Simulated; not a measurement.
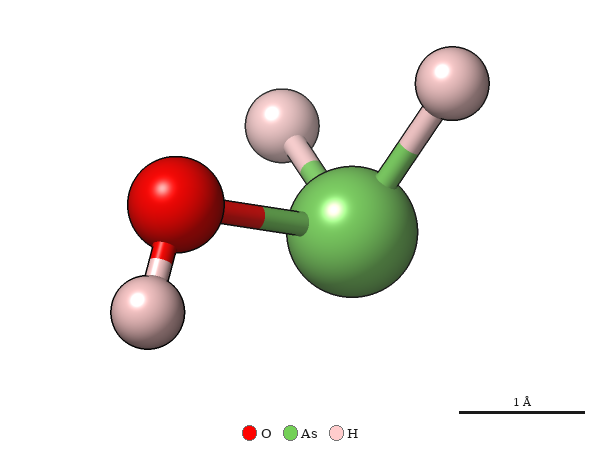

The picture shows the input geometry.

The calculation was set up as follows.

```yaml
crystal:
  periodic: [false, false, false]
  atoms:
    - {symbol: O, position_ang: [0.337979, -0.687178, 0.813294]}
    - {symbol: As, position_ang: [0.032607, 0.173474, -0.739640]}
    - {symbol: H, position_ang: [0.941114, -1.411946, 0.632432]}
    - {symbol: H, position_ang: [-1.482227, 0.270236, -0.569381]}
    - {symbol: H, position_ang: [0.220527, 1.581613, -0.178205]}
basis:
  gaussian: {orbitals: "6-31G*"}
hamiltonian: {xc: {name: PBE}, dispersion: d3bj}
md: {timestep: 2 fs, n_steps: 20, ensemble: nvt_nose_hoover, temperature: 700, initial_velocities: maxwell_boltzmann, seed: 30}
```

Command:

```sh
dft run in.yaml --threads 2 --pin off --events-out ev --progress --plain --max-ram 4352MiB
```

What the program printed (its end):

```
mean field -62917.34320614 eV, -2312.1697159187 hartree, gradient 9.1e-6 eV, S^2 0.000000; 1 other end points of the search recorded, 0 dependent functions left out
the calculation of the forces begins
reference -62917.34323229 eV, -2312.1697168796 hartree; 22, 22 occupied and 34, 34 virtual orbitals, 646 factors
md step    19: t =    38.00 fs  T =   476.6 K  F+E_penalty+E_count = -62917.40300411 eV  E_kin = 0.184834 eV  conserved = -62917.22773680 eV  (45 SCF iters, 3 dispersion substeps)
these checks for a lower state are left out or cut short: starts, cluster_reference, orbital_swaps, neighbouring_geometries, increment
646 factors; their error is unknown
mean field -62917.26137048 eV, -2312.1667085138 hartree, gradient 2.2e-5 eV, S^2 0.000000; 0 other end points of the search recorded, 0 dependent functions left out
the calculation of the forces begins
reference -62917.26139655 eV, -2312.1667094717 hartree; 22, 22 occupied and 34, 34 virtual orbitals, 646 factors
646 factors; their error is unknown
mean field -62917.26137048 eV, -2312.1667085138 hartree, gradient 8.9e-5 eV, S^2 0.000000; 1 other end points of the search recorded, 0 dependent functions left out
the calculation of the forces begins
reference -62917.26139655 eV, -2312.1667094717 hartree; 22, 22 occupied and 34, 34 virtual orbitals, 646 factors
md step    20: t =    40.00 fs  T =   393.8 K  F+E_penalty+E_count = -62917.32157924 eV  E_kin = 0.152695 eV  conserved = -62917.17966903 eV  (42 SCF iters, 3 dispersion substeps)
Total energy: -62917.32160531 eV, -2312.1689221027 hartree
Atom 0 at     0.341531    -0.721566     0.855819 Å, force    -2.682073     3.133975     0.577801 eV/Å
Atom 1 at     0.034511     0.176475    -0.748176 Å, force    -0.701276     0.702113     0.457239 eV/Å
Atom 2 at     0.949987    -1.379783     0.667528 Å, force     2.480760    -2.550501    -0.934750 eV/Å
Atom 3 at    -1.518828     0.422691    -0.539056 Å, force     0.382805    -0.533688    -0.134579 eV/Å
Atom 4 at     0.050371     1.719767    -0.284128 Å, force     0.519785    -0.751899     0.034289 eV/Å
Dipole moment:     0.129527    -0.081832    -0.209712 e Å
```

The calculation finished and met its thresholds.

Time and hardware: the run behind this (5 atoms in its input) took 13 s of wall time on 2 threads of Arm Neoverse V1. The host was shared with other jobs. The program was a development build.
